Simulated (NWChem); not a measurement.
## Energy and gradient calculation of CH₃ClF₂Si

CH₃ClF₂Si, SMILES C[Si](F)(F)Cl, computed with B3LYP/6-31G*, RKS (NWChem 7.3.0).

The geometry comes from this level: PBE0-D4/def2-TZVP.

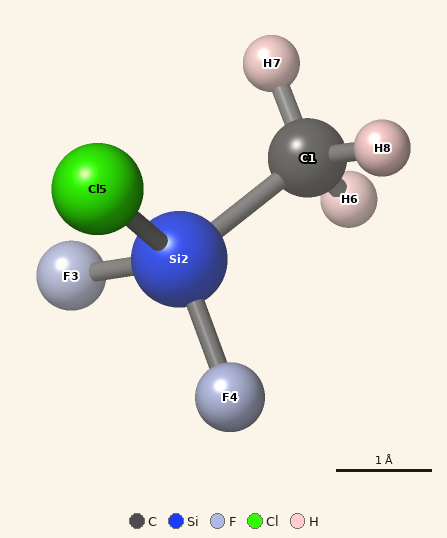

**Figure 1.** The input geometry (ball-and-stick view, seen at a tilt; atoms are numbered from 1 in the order of the input). Bond lengths as drawn: Cl–Si 2.03 Å, C–H 1.09 Å, C–Si 1.83 Å and F–Si 1.58 Å.

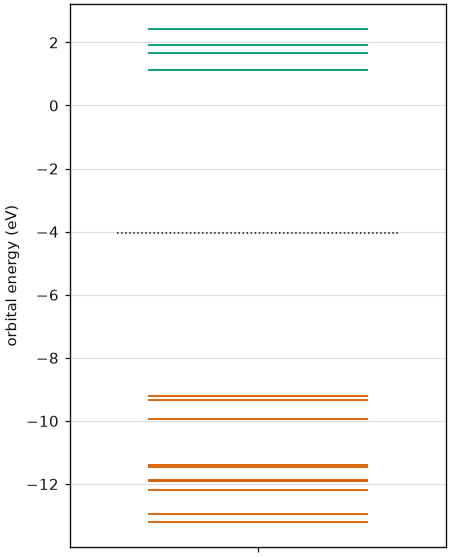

**Figure 2.** Orbital energies near the frontier; the dotted line parts filled from empty levels, and levels within 0.02 eV of each other stand side by side. Highest filled −9.22 eV, lowest empty 1.11 eV, 10.33 eV apart.

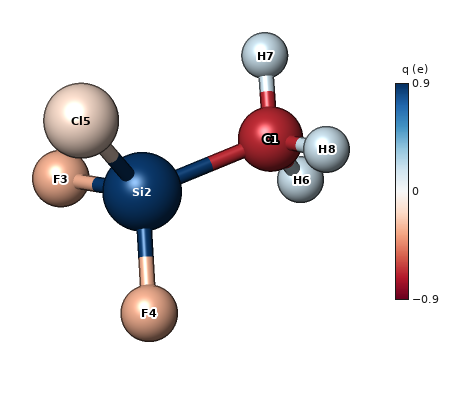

**Figure 3.** Löwdin charges, as the colour of each atom (ball-and-stick view, seen at a tilt; atoms are numbered from 1 in the order of the input). By element: C −0.67, Si +0.86, F −0.31, Cl −0.15 and H +0.19 e.

The input and output of the run follow.

Input file:
```python
from ase.io import read
from ase.calculators.nwchem import NWChem

molecule = read('job.xyz')

calc = NWChem(
    label='job',
    theory='dft',
    memory='2200 mb',
    basis='6-31G*',
    dft={'xc': 'b3lyp', 'mult': '1', 'grid': 'xfine', 'convergence': 'energy 1e-08', 'iterations': '100', 'mulliken': None},
)
molecule.calc = calc

forces = molecule.get_forces()
print(f"energy = {molecule.get_potential_energy():.6f} eV")
print("forces (eV/A):")
for s, f in zip(molecule.symbols, forces):
    print(f"{s:2s} {f[0]:10.5f} {f[1]:10.5f} {f[2]:10.5f}")
print("dipole (e A):", molecule.get_dipole_moment().round(4))
```

File job.xyz:
```
8
CH3ClF2Si B3LYP
C     -0.808500    -0.299000     0.512200
Si     0.690600     0.151400    -0.439200
F      1.987000    -0.472300     0.219100
F      0.616200    -0.415600    -1.914200
Cl     0.963100     2.158500    -0.560900
H     -0.917100    -1.385400     0.549800
H     -0.740200     0.080400     1.533400
H     -1.698800     0.124800     0.044100
```

File job.nwi:
```
title "job"

permanent_dir job

scratch_dir job

start job

geometry units angstrom nocenter noautosym noautoz
  C  -8.0850000000000000e-01 -2.9899999999999999e-01 5.1219999999999999e-01
  Si 6.9059999999999999e-01 1.5140000000000001e-01 -4.3919999999999998e-01
  F  1.9870000000000001e+00 -4.7230000000000000e-01 2.1909999999999999e-01
  F  6.1619999999999997e-01 -4.1560000000000002e-01 -1.9141999999999999e+00
  Cl 9.6309999999999996e-01 2.1585000000000001e+00 -5.6089999999999995e-01
  H  -9.1710000000000003e-01 -1.3854000000000000e+00 5.4979999999999996e-01
  H  -7.4019999999999997e-01 8.0399999999999999e-02 1.5334000000000001e+00
  H  -1.6988000000000001e+00 1.2479999999999999e-01 4.4100000000000000e-02
end

memory 2200 mb

basis noprint
   * library 6-31G*
end

dft
  xc b3lyp
  mult 1
  grid xfine
  convergence energy 1e-08
  iterations 100
  mulliken
end

task dft gradient
```

Run as:
```bash
export ASE_NWCHEM_COMMAND="nwchem PREFIX.nwi > PREFIX.nwo"
python run.py
```

What the program printed:
```
energy = -26925.147688 eV
forces (eV/A):
C    -0.13529    0.01358    0.08881
Si   -0.24353    0.02031    0.16162
F     0.58955   -0.27202    0.31933
F    -0.05219   -0.24672   -0.68289
Cl    0.04515    0.54554   -0.01450
H    -0.03970   -0.09148    0.02278
H    -0.04232    0.01368    0.11344
H    -0.12172    0.01707   -0.00864
dipole (e A): [-0.3991 -0.1477  0.2524]
```

Summary:

- outcome: converged
- total energy: −989.480935 hartree
- basis functions: 89
- largest force: 0.728 eV/Å
- HOMO: −9.22 eV
- LUMO: 1.11 eV
- dipole moment: 2.38 D
- hardware: 1 thread of AMD EPYC (Zen 5), 16 GiB of memory available, shared host
- wall time: 23 s
- peak memory: 0.15 GiB
